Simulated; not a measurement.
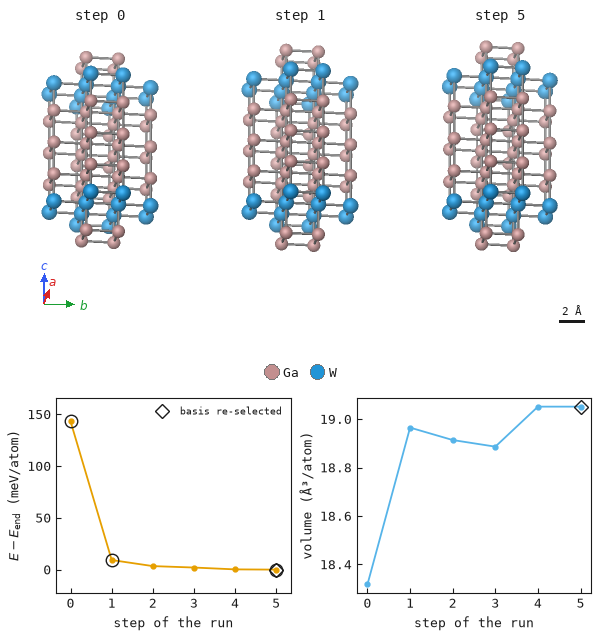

Frames of a relaxation of a crystal of Ga3W (a generated structure, set up in P4/mmm) (coarse preliminary run), marked on the history of the run. A ball-and-stick model of the cell of the calculation, seen from a free direction.

Method: DFT PBE, scalar-relativistic, plane waves, PAW. Set-up: plane-wave cutoff 420 eV; k-point mesh 6 × 6 × 2; occupations gaussian; smearing width 0.1 eV; no spin polarisation; cell and atoms relaxed; force threshold 0.04 eV/Å; at most 70 steps.

**What happens along the run?**

Over 4 accepted moves (5 points after the start) the energy falls by 143 meV per atom. Largest force component: 2.6 eV/Å at the start, 0.024 eV/Å at the end. The pressure goes from 8.51 to −0.19 GPa. The SCF was repeated once at an unchanged geometry on a basis and grid sized afresh for the cell, which shifted the energy by 0.2 meV per atom at most. The largest moves relative to the cell, 0.12 Å, are those of Ga atoms. W stays in place. The drawn cell changes as follows: a = b 2.668 → 2.639 Å (−1.1 %), c 10.292 → 10.939 Å (+6.3 %); the volume changes by +4.0 %. Some distances before and after: Ga–W 2.380 → 2.654 Å, Ga–Ga 2.766 → 2.815 Å, W–W 2.668 → 2.639 Å, Ga–Ga 2.668 → 2.639 Å. The space group stays P4/mmm (No. 123). The run took 11 s on 1 thread of Intel(R) Xeon(R) 6975P-C (Granite Rapids) (shared host), peak memory 0.39 GiB. Energy changes below include the shifts from bases selected anew. From step 0 to 1: Ga atoms move most (0.17 Å), volume +3.5 %, energy −134 meV per atom. From step 1 to 5: Ga atoms move most (0.05 Å), volume +0.5 %, energy −9.3 meV per atom.

Limits of the set-up: the k-point mesh may be coarse for a cell with partly filled bands.
